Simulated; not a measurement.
# Layer-resolved density of states of 1T-GeS₂ monolayer

The density of states of 1T-GeS₂ monolayer, projected onto the atoms of each layer (PBE-D3(BJ), 36 × 36 k-points in the plane). Symbols along the top name the layers, the dashed line is the valence edge. The brightest or darkest 1 % of values share one colour.

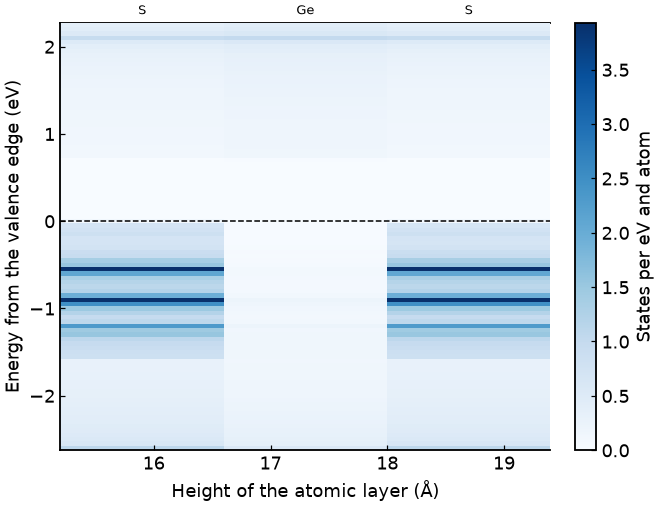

On this mesh of k-points the gap is 0.71 eV, and no layer has states in it. In the top 1 eV of the valence band the S layers at 15.9 and 18.7 Å have the most states per atom (1.39 per eV), in the lowest 1 eV of the conduction band the Ge layer at 17.3 Å (0.20). Only some of the empty bands were computed, so the map stops below the last of them and may lack states near its top. Whether such a sheet can be made isn't tested here.

Run time: 27 s on 4 threads of Arm Neoverse V2, shared host (SCF, bands and DOS, PBE-D3(BJ), GeS2, 3 atoms, k-mesh 36×36×1, cutoff 420 eV).
